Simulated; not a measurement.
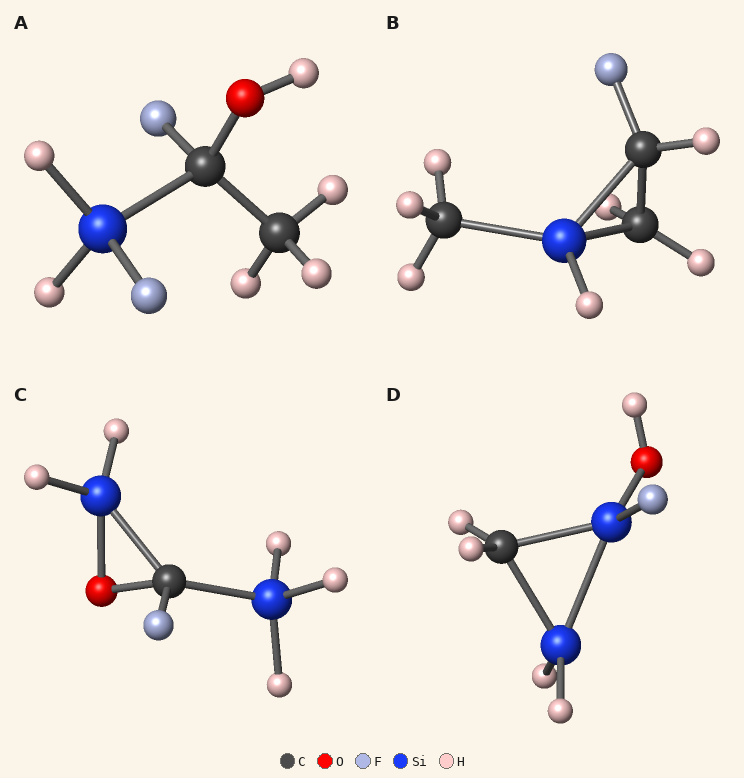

The picture comes from a calculation with the program.

Match each picture to its SMILES.
(1) C[C@@](O)(F)[SiH2]F
(2) C[Si@H]1C[C@H]1F
(3) F[C@@]1([SiH3])O[SiH2]1
(4) O[Si@@]1(F)C[SiH2]1

Answer. A is (1), B is (2), C is (3), D is (4).

Run times: 4 timed runs behind this (inputs of 10 to 12 atoms) took 9.5 to 40 s of wall time each, on 4 threads of Arm Neoverse V1 or Arm Neoverse V2. The hosts were shared with other jobs. The program was a development build.
